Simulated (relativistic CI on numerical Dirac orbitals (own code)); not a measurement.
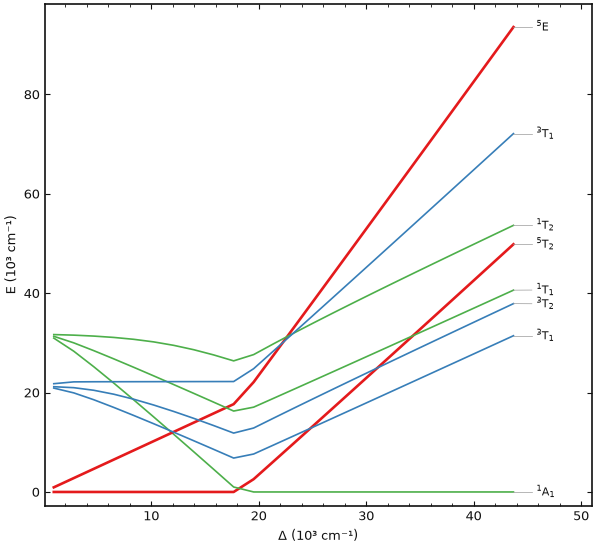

Energies of the terms of d⁶ in an octahedral field as Δ is swept, with B = 930 cm⁻¹, C = 4,350 cm⁻¹. Parametric ligand-field model of a d shell (Racah B and C, crystal field, no spin-orbit coupling), computed by exact diagonalisation. Parity subscripts are left off.

Where does the ground state change, and which bands are spin-allowed?

The ground state changes: ⁵T₂ from Δ = 930 cm⁻¹, then ¹A₁ from Δ = 19,530 cm⁻¹. This is a change of spin, from S = 2.0 to S = 0.0, between Δ = 17,670 cm⁻¹ and Δ = 19,530 cm⁻¹. At Δ = 23,250 cm⁻¹ the lowest spin-allowed transitions from ¹A₁ go to ¹T₁ at 20,600 cm⁻¹ (484 nm), ¹T₂ at 31,900 cm⁻¹ (313 nm) and ¹T₂ at 43,200 cm⁻¹ (231 nm).
